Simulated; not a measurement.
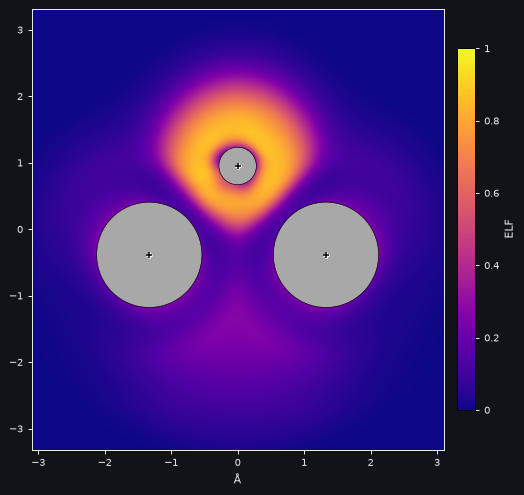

The ELF on a plane through atoms (crosses mark nuclei in the plane; grey discs cover the cores).

Method: UKS PBE0-D4/def2-TZVP.

Candidates:
A. CAuBrO (charge +1, doublet)
B. C$_{4}$H$_{8}$N$_{2}$Pd (triplet)
C. Cu$_{4}$O (charge +1, doublet)

### Which system is this?

Candidate C: Cu$_{4}$O on the plane of atoms Cu2, O1 and Cu5, which holds O and Cu. Cu–O (1.88 Å): the ELF peaks at about 0.85 in the valence shell of O, 0.5 Å from its nucleus, and is about 0.20 at the midpoint.

Cost: 3 timed runs behind this (PBE0-D4/def2-TZVP single point) took 12 to 39 s of wall time each, on 4 threads of Arm Neoverse N1 or Intel Xeon Platinum 8259CL. Shared hosts; development build.
